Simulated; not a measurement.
The uranium ion U¹²⁺ in the configuration [Xe] 4f14 5d10 6s2. Level of theory: scalar-relativistic Kohn-Sham, PBE, spin-polarised, spherical densities, finite nucleus. Computed with the in-house radial solver.

```
Z 92
configuration [Hg]
relativity scalar-relativistic
functional pbe,pbe
spin polarised
nucleus finite rms 5.8571 fm
c 137.035999084
```

Wanted: the number of electrons inside radius r (solid) and the radial density 4πr²ρ (dashed).

The count levels off at 80 electrons. Half of them lie within 0.294 bohr, 90 % within 0.884 bohr and 99 % within 1.52 bohr. The radial density has minima at 0.0173, 0.0749 and 0.209 bohr, where the count stands at 1.8, 10.9 and 30.1; these part the shells that the density resolves.

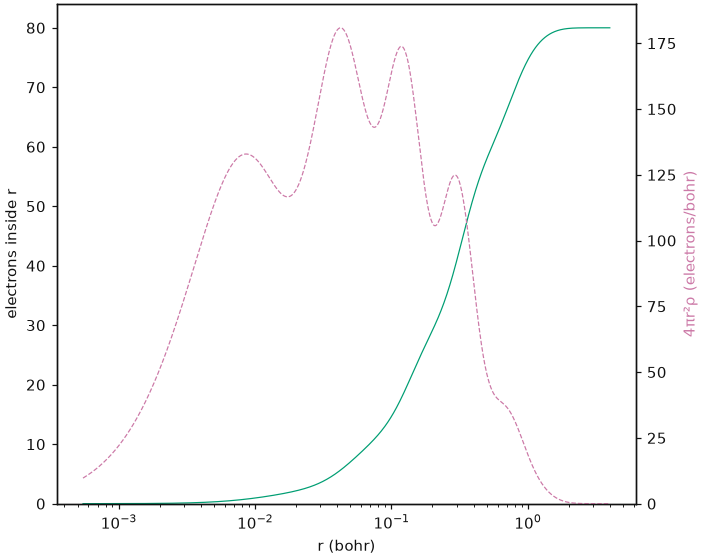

Run time: the run behind this needed 0.38 s (wall time) on one thread (processor not recorded).
